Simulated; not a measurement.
**Run report: AlH$_{3}$S, single-point calculation**

AlH$_{3}$S, multiplicity 3, computed with BHLYP/STO-3G, UKS.

The geometry is that of the parent species in another charge or spin state. The geometry comes from this level: PBE0-D4/def2-TZVP.

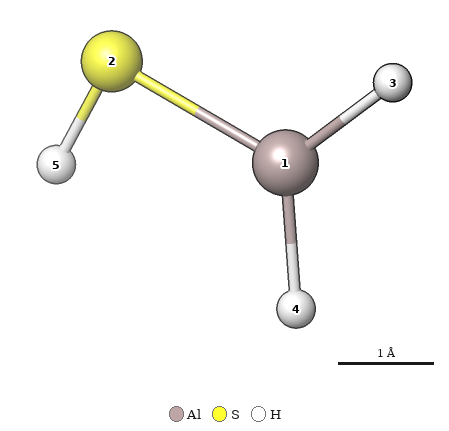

Figure 1. The structure as given in the input (ball-and-stick view, seen at a tilt; atoms are numbered from 1 in the order of the input). Sticks mark near contacts. Bond lengths as drawn: Al–H 1.58 Å, Al–S 2.18 Å and H–S 1.34 Å.

The input
```yaml
crystal:
  periodic: [false, false, false]
  atoms:
    - {symbol: Al, position_ang: [-0.616100, -0.064200, -0.181700]}
    - {symbol: S, position_ang: [1.129100, -0.343100, 1.096600]}
    - {symbol: H, position_ang: [-1.981700, -0.650100, 0.351100]}
    - {symbol: H, position_ang: [-0.441100, 0.696000, -1.556400]}
    - {symbol: H, position_ang: [1.959700, 0.287800, 0.249000]}
basis:
  gaussian: {orbitals: STO-3G}
hamiltonian: {xc: {name: BHLYP}}
accuracy: high
magnetization: {spin_polarized: true, initial_magnetization: 2}
```

Hardware: 1 thread of Arm Neoverse V1, 24 GiB of memory available, shared host.

Command:
```bash
dft run job.yaml --threads 1 --pin off --max-ram 2610MiB --events-out events.jsonl --progress --plain --runs-dir runs
```

What the program printed
```
Functional definition: BHLYP
  name "BHLYP"
  parameter a = 0.5
  exchange = (1 - a)*b88_x + a*exact_x
  correlation = lyp_c
363 factors; integrals over basis functions are off by at most 8.9e-9 eV
mean field evaluation 1: about -17271.9507 eV, gradient 1.1e1 eV
mean field evaluation 2: about -17273.5093 eV, gradient 3.8e0 eV
mean field evaluation 4: about -17273.6651 eV, gradient 2.4e-1 eV
mean field evaluation 8: about -17273.6860 eV, gradient 3.8e-2 eV
mean field evaluation 16: about -17274.9038 eV, gradient 2.4e-1 eV
mean field evaluation 32: about -17273.6940 eV, gradient 7.6e0 eV
mean field -17274.90447239 eV, -634.8410300094 hartree, gradient 3.2e-8 eV, S^2 2.010801; 6 other end points of the search recorded, 0 dependent functions left out
reference -17274.90449162 eV, -634.8410307161 hartree; 17, 15 occupied and 4, 6 virtual orbitals, 363 factors
Total energy: -17274.90449162 eV, -634.8410307161 hartree
```

Results in brief

- outcome: converged
- total energy: −634.841031 hartree
- basis functions: 21
- ⟨S²⟩: 2.011
- SCF solution under orbital rotations: stable
- wall time: 2.9 s
- peak memory: 0.13 GiB
